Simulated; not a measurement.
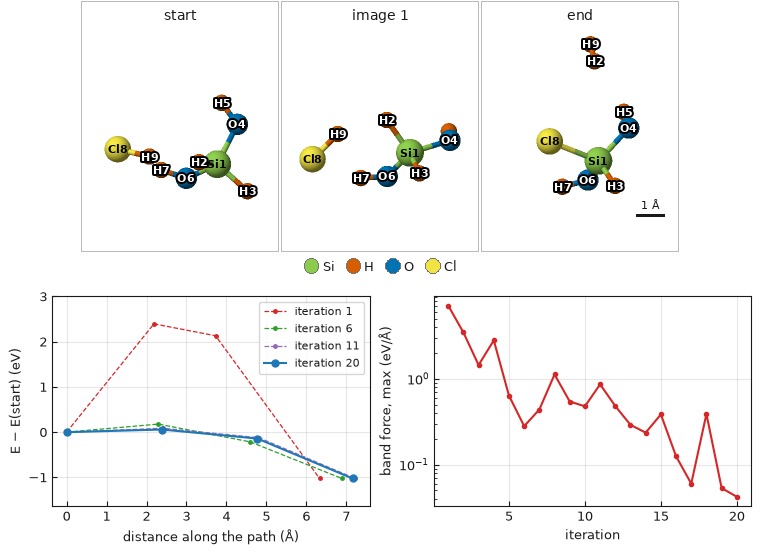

A search for the minimum-energy path of SiH5O2Cl by the nudged elastic band. Images are numbered from 0 (start) to 3 (end). The plot follows the band through its iterations. The picture is a ball-and-stick view, seen at a tilt.

Computed with RKS PBE-D4/6-31G* in the program. Run with 2 movable images; no climbing image; force threshold 0.05 eV/Å; iteration limit 60; starting path through a guess of the saddle point.

Did the band converge, and can the barrier be trusted?

The run is converged, with reservations. The band converged in 20 iterations. The largest component of the band force went from 7.1 to 0.042 eV/Å. No image climbed, so unless symmetry puts the highest image on the saddle point, the true maximum along this path can be higher. So few images resolve the path coarsely. The first iteration put the highest image at 2.40 eV. Forward barrier 0.06 eV, backward barrier 1.08 eV, with image 1 at the top; the reaction energy is −1.02 eV.

Cost: the PBE-D4/6-31G* path search behind this (9 atoms in its input) took 1.7 min on one thread of Arm Neoverse V1, with a peak memory of 0.12 GiB. The host was shared, and the program was a development build.
